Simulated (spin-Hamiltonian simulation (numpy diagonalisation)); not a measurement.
# Cr⁵⁺: resonance fields against angle

Each point is a computed resonance of Cr⁵⁺ at 9.5 GHz for one direction of the field in the xy plane. Spin S = 1/2; g = 1.9642, 1.9672 and 1.9914 along x, y and z. Nuclei are left out.

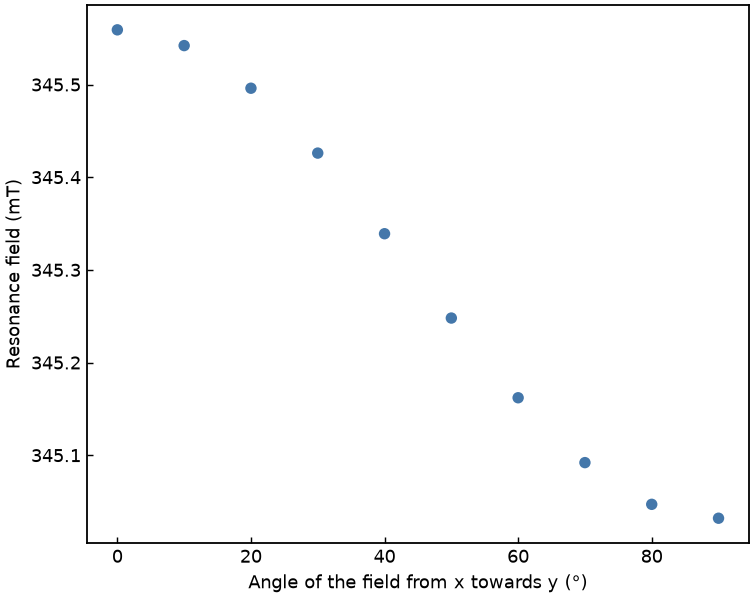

A spin 1/2 has one line at each angle. It sits at 345.6 mT with the field along x and at 345.0 mT along y, which gives g = 1.964 and 1.967 by hν = g μ_B B. In between g follows g² = gx² cos²θ + gy² sin²θ.
